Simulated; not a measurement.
# Phonon sideband

A model of a colour centre with displaced harmonic modes; the modes are chosen for illustration and stand for no material. The left panel shows one vibration and how strongly an electronic transition excites it, the right one the spectrum that follows, at 0 K, 300 K and 400 K. The transition without any vibration lies at 0.995 eV (dashed).

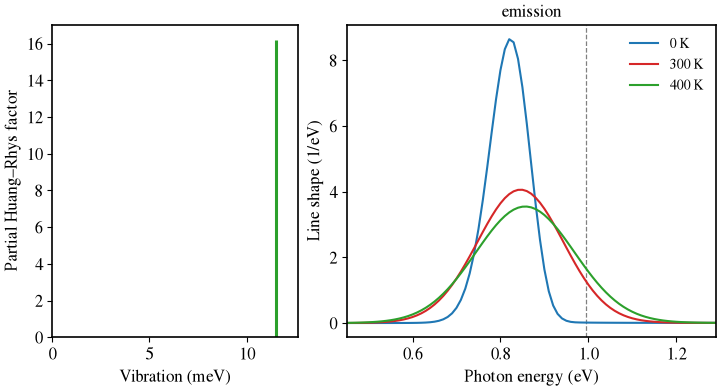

The Huang–Rhys factor is 16.20, the mean number of quanta that the transition leaves behind at low temperature, and the relaxation energy 0.19 eV. At absolute zero the zero-phonon line has a share exp(−16.20) = 9.2 × 10⁻⁸ of the line shape, before the factor of the photon energy that emission and absorption add, so the spectrum is all sideband. From 0 K to 400 K the emission's width at half height goes from 100 to 250 meV.

Values given without a source come from calculations.

The run (sum-sidebands (post-processing)) took 0.46 s on 1 thread of Arm Neoverse N1, shared host.
